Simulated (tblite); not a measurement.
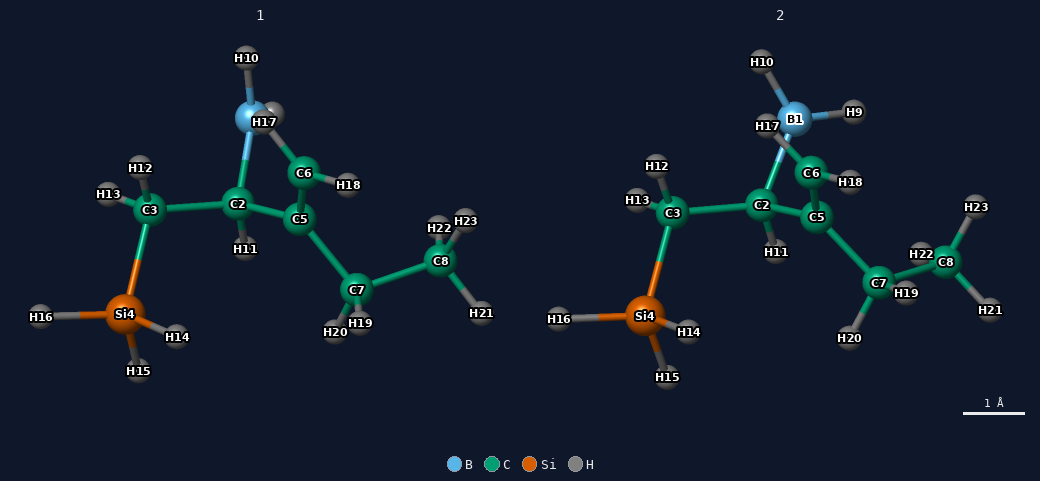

Two geometries of C6H15BSi, drawn at one scale. One is the start of a relaxation, the other its converged end. Style: ball-and-stick. Shown at a tilt.

All numbers below come from GFN2-xTB geometry optimisation, gas phase in tblite. 

**Which of the two is the end point?**

Structure 2 is the relaxed one. Over 204 geometry steps the energy falls by 5.79 kcal/mol. H9 moves most after the best rigid fit: 1.34 Å. By element the largest moves are H 1.34 Å, C 0.53 Å, B 0.51 Å, Si 0.04 Å. Among the contacts that change: B1–C2 1.602 → 1.572 Å, C2–H11 1.119 → 1.093 Å, C3–Si4 1.879 → 1.900 Å, C5–C6 1.350 → 1.330 Å. Among the angles between lasting bonds that change: B1–C2–C5 110.9° → 95.0°, B1–C2–H11 104.9° → 114.6°, B1–C2–C3 110.0° → 117.8°. Among other motions, groups turn about C5–C7 by about 35°, B1–C2 by about 35°. The run took 2.8 s on 1 thread of Arm Neoverse N1 (shared host).
